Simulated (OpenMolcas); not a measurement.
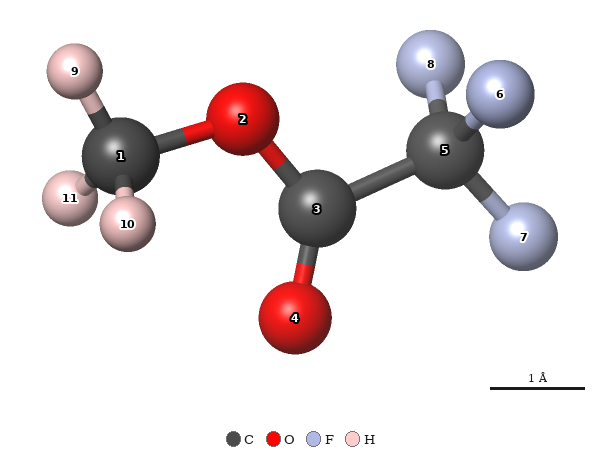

Figure 1. The structure (ball-and-stick view, seen at a tilt; atoms are numbered from 1 in the order of the input). Bond lengths as drawn: C–C 1.56 Å, C–F 1.33 to 1.34 Å, C–H 1.09 Å and C–O 1.19 to 1.43 Å.

Single-point calculation, with input and output: C₃H₃F₃O₂ (part 1 of 2)

System: C₃H₃F₃O₂, SMILES COC(=O)C(F)(F)F.
Method: CASPT2/ANO-S-VDZ (OpenMolcas 26.06).

The geometry comes from this level: GFN2-xTB.

## The input
```
>>> EXPORT MOLCAS_PRINT=2

&gateway
 coord
 11
 angstrom
 C        0.987730      -1.398000       0.807510
 O        0.054720      -0.326710       0.654110
 C       -0.011740       0.226760      -0.535910
 O        0.617040      -0.058950      -1.509360
 C       -1.073520       1.368810      -0.506240
 F       -0.734280       2.318720       0.372910
 F       -1.203690       1.946060      -1.696900
 F       -2.274840       0.903140      -0.145250
 H        0.923360      -1.700940       1.848720
 H        1.994280      -1.055400       0.563980
 H        0.720940      -2.223500       0.146440
 basis=ANO-S-VDZ
 group=NoSym
 ricd

&seward

&rasscf
 fileorb=$CurrDir/step2.RasOrb
 spin=1
 nactel=4 0 0
 inactive=30
 ras2=4
 orblisting=Nothing
 orbappear=Compact

&caspt2
 imaginary=0.2
```

Run on 1 thread of Arm Neoverse V2, 24 GiB of memory available, shared host.

Launch command:
```bash
export MOLCAS_MEM=1860
pymolcas step3.inp > step3.log
```

## The program's output
```
--- Start Module: gateway ---

                                              &GATEWAY

                       available to each process: 1.9 GB of memory, 1 thread

++    Symmetry information:
      ---------------------

                    Character Table for C1

                             E
                    a        1  x, y, xy, Rz, z, xz, Ry, yz, Rx, I
--

++    Basis set information:
      ----------------------

      Basis set label: C.ANO-S...3S2P.

      Electronic valence basis set:
      ------------------
      Associated Effective Charge   6.000000 au
      Associated Actual Charge      6.000000 au
      Nuclear Model: Point charge

      Shell  nPrim  nBasis  Cartesian Spherical Contaminant
         s      10       3        X
         p       6       2        X

      Basis set label: O.ANO-S...3S2P.

      Electronic valence basis set:
      ------------------
      Associated Effective Charge   8.000000 au
      Associated Actual Charge      8.000000 au
      Nuclear Model: Point charge

      Shell  nPrim  nBasis  Cartesian Spherical Contaminant
         s      10       3        X
         p       6       2        X

      Basis set label: C.ANO-S...3S2P.

      Electronic valence basis set:
      ------------------
      Associated Effective Charge   6.000000 au
      Associated Actual Charge      6.000000 au
      Nuclear Model: Point charge

      Shell  nPrim  nBasis  Cartesian Spherical Contaminant
         s      10       3        X
         p       6       2        X

      Basis set label: O.ANO-S...3S2P.

      Electronic valence basis set:
      ------------------
      Associated Effective Charge   8.000000 au
      Associated Actual Charge      8.000000 au
      Nuclear Model: Point charge

      Shell  nPrim  nBasis  Cartesian Spherical Contaminant
         s      10       3        X
         p       6       2        X

      Basis set label: C.ANO-S...3S2P.

      Electronic valence basis set:
      ------------------
      Associated Effective Charge   6.000000 au
      Associated Actual Charge      6.000000 au
      Nuclear Model: Point charge

      Shell  nPrim  nBasis  Cartesian Spherical Contaminant
         s      10       3        X
         p       6       2        X

      Basis set label: F.ANO-S...3S2P.

      Electronic valence basis set:
      ------------------
      Associated Effective Charge   9.000000 au
      Associated Actual Charge      9.000000 au
      Nuclear Model: Point charge

      Shell  nPrim  nBasis  Cartesian Spherical Contaminant
         s      10       3        X
         p       6       2        X

      Basis set label: H.ANO-S...2S.

      Electronic valence basis set:
      ------------------
      Associated Effective Charge   1.000000 au
      Associated Actual Charge      1.000000 au
      Nuclear Model: Point charge

      Shell  nPrim  nBasis  Cartesian Spherical Contaminant
         s       7       2        X
--

++    Molecular structure info:
      -------------------------

                    ************************************************
                    **** Cartesian Coordinates / bohr, angstrom ****
                    ************************************************

     Center  Label                x              y              z                     x              y              z
        1      C1               1.866539      -2.641837       1.525973              0.987730      -1.398000       0.807510
        2      O2               0.103406      -0.617392       1.236089              0.054720      -0.326710       0.654110
        3      C3              -0.022185       0.428514      -1.012723             -0.011740       0.226760      -0.535910
        4      O4               1.166037      -0.111399      -2.852277              0.617040      -0.058950      -1.509360
        5      C5              -2.028659       2.586676      -0.956655             -1.073520       1.368810      -0.506240
        6      F6              -1.387588       4.381746       0.704698             -0.734280       2.318720       0.372910
        7      F7              -2.274644       3.677520      -3.206676             -1.203690       1.946060      -1.696900
        8      F8              -4.298825       1.706687      -0.274483             -2.274840       0.903140      -0.145250
        9      H9               1.744898      -3.214311       3.493574              0.923360      -1.700940       1.848720
       10      H10              3.768643      -1.994417       1.065768              1.994280      -1.055400       0.563980
       11      H11              1.362379      -4.201806       0.276731              0.720940      -2.223500       0.146440

                    ***************************************
                    *    InterNuclear Distances / bohr    *
                    ***************************************

               1 C1            2 O2            3 C3            4 O4            5 C5            6 F6
    1 C1       0.000000
    2 O2       2.700194        0.000000
    3 C3       4.409004        2.483314        0.000000
    4 O4       5.105183        4.254403        2.255513        0.000000
    5 C5       6.976629        4.429433        2.947328        4.591195        0.000000
    6 F6       7.784250        5.243741        4.521272        6.273868        2.528505        0.000000
    7 F7       8.915248        6.621145        4.521398        5.130282        2.512578        4.072057
    8 F8       7.756482        5.202192        4.524198        6.309926        2.528516        4.073086
    9 H9       2.052798        3.812443        6.058009        7.087522        8.227741        8.677003
   10 H10      2.061296        3.919078        4.955916        5.066596        7.660634        8.208078
   11 H11      2.061137        3.918342        5.001957        5.153705        7.687904        9.023460

               7 F7            8 F8            9 H9           10 H10          11 H11
    7 F7       0.000000
    8 F8       4.071762        0.000000
    9 H9      10.418609        8.656850        0.000000
   10 H10      9.324483        8.976552        3.387910        0.000000
   11 H11      9.351249        8.201424        3.386672        3.359353        0.000000

                    *******************************************
                    *    InterNuclear Distances / angstrom    *
                    *******************************************

               1 C1            2 O2            3 C3            4 O4            5 C5            6 F6
    1 C1       0.000000
    2 O2       1.428881        0.000000
    3 C3       2.333144        1.314113        0.000000
    4 O4       2.701546        2.251333        1.193566        0.000000
    5 C5       3.691873        2.343955        1.559659        2.429556        0.000000
    6 F6       4.119248        2.774868        2.392554        3.319988        1.338027        0.000000
    7 F7       4.717746        3.503759        2.392621        2.714829        1.329599        2.154840
    8 F8       4.104554        2.752882        2.394102        3.339069        1.338033        2.155384
    9 H9       1.086294        2.017458        3.205760        3.750555        4.353933        4.591672
   10 H10      1.090791        2.073887        2.622558        2.681127        4.053833        4.343528
   11 H11      1.090707        2.073497        2.646922        2.727223        4.068264        4.775010

               7 F7            8 F8            9 H9           10 H10          11 H11
    7 F7       0.000000
    8 F8       2.154684        0.000000
    9 H9       5.513290        4.581008        0.000000
   10 H10      4.934304        4.750186        1.792805        0.000000
   11 H11      4.948468        4.340007        1.792150        1.777693        0.000000

                    **************************************
                    *    Valence Bond Angles / degree    *
                    **************************************
                          Atom centers                 Phi
                      2 O2       1 C1       9 H9       105.86
                      2 O2       1 C1      10 H10      110.07
                      2 O2       1 C1      11 H11      110.04
                      9 H9       1 C1      10 H10      110.87
                      9 H9       1 C1      11 H11      110.82
                     10 H10      1 C1      11 H11      109.15
                      1 C1       2 O2       3 C3       116.49
                      2 O2       3 C3       4 O4       127.67
                      2 O2       3 C3       5 C5       109.00
                      4 O4       3 C3       5 C5       123.33
                      3 C3       5 C5       6 F6       111.08
                      3 C3       5 C5       7 F7       111.56
                      3 C3       5 C5       8 F8       111.19
                      6 F6       5 C5       7 F7       107.76
                      6 F6       5 C5       8 F8       107.30
                      7 F7       5 C5       8 F8       107.75

           ***************************************************************
           *              Valence Dihedral Angles / degree               *
           ***************************************************************
                    Atom centers                       Phi1     Phi2     Theta
           3 C3       2 O2       1 C1       9 H9        116.49   105.86   178.25
           3 C3       2 O2       1 C1      10 H10       116.49   110.07    58.38
           3 C3       2 O2       1 C1      11 H11       116.49   110.04   -61.96
           1 C1       2 O2       3 C3       4 O4        116.49   127.67    -0.02
           1 C1       2 O2       3 C3       5 C5        116.49   109.00  -179.86
           2 O2       3 C3       5 C5       6 F6        109.00   111.08    61.13
           2 O2       3 C3       5 C5       7 F7        109.00   111.56  -178.62
           2 O2       3 C3       5 C5       8 F8        109.00   111.19   -58.30
           4 O4       3 C3       5 C5       6 F6        123.33   111.08  -118.72
           4 O4       3 C3       5 C5       7 F7        123.33   111.56     1.54
           4 O4       3 C3       5 C5       8 F8        123.33   111.19   121.85
--

            Nuclear Potential Energy            419.51416275 au

--- Stop Module: gateway /rc=_RC_ALL_IS_WELL_ ---

--- Start Module: seward ---

                                              &SEWARD

                       available to each process: 1.9 GB of memory, 1 thread

               SEWARD will generate:
                  Multipole Moment integrals up to order  2
                  Kinetic Energy integrals
                  Nuclear Attraction integrals (point charge)
                  One-Electron Hamiltonian integrals
                  Velocity integrals
                  Orbital angular momentum around ( -0.9861   1.3193  -0.6175 )
                  Velocity quadrupole around ( -0.9861   1.3193  -0.6175 )
                  RI decomposed two-electron repulsion integrals stored Cholesky style
                   - acCD auxiliary basis
                   - CD Threshold:   1.00E-04

                   Integrals are discarded if absolute value <: 1.00E-14
                   Integral cutoff threshold is set to       <: 1.00E-16

            Nuclear Potential Energy            419.51416275 au

      Basis set specifications :
      Symmetry species         a
      Basis functions           78

--- Stop Module: seward /rc=_RC_ALL_IS_WELL_ ---

--- Start Module: rasscf ---

                                              &RASSCF

                       available to each process: 1.9 GB of memory, 1 thread

      Header of the ONEINT file:
      --------------------------

      OrdInt status: non-squared

      Cartesian coordinates in angstrom:
      -----------------------------------------------------
      No.  Label        X            Y            Z
      -----------------------------------------------------
       1   C1         0.98773000  -1.39800000   0.80751000
       2   O2         0.05472000  -0.32671000   0.65411000
       3   C3        -0.01174000   0.22676000  -0.53591000
       4   O4         0.61704000  -0.05895000  -1.50936000
       5   C5        -1.07352000   1.36881000  -0.50624000
       6   F6        -0.73428000   2.31872000   0.37291000
       7   F7        -1.20369000   1.94606000  -1.69690000
       8   F8        -2.27484000   0.90314000  -0.14525000
       9   H9         0.92336000  -1.70094000   1.84872000
      10   H10        1.99428000  -1.05540000   0.56398000
      11   H11        0.72094000  -2.22350000   0.14644000
      -----------------------------------------------------
      Nuclear repulsion energy =  419.51416275

++    Wave function specifications:
      -----------------------------

      Number of closed shell electrons          60
      Number of electrons in active shells       4
      Max number of holes in RAS1 space          0
      Max nr of electrons in RAS3 space          0
      Number of inactive orbitals               30
      Number of active orbitals                  4
      Number of secondary orbitals              44
      Spin quantum number                      0.0
      State symmetry                             1
--

++    Orbital specifications:
      -----------------------
```

Run time: the OpenMolcas run behind this (11 atoms in its input) took 3.9 s of wall time on one thread of Arm Neoverse V2. The machine was shared with other jobs.
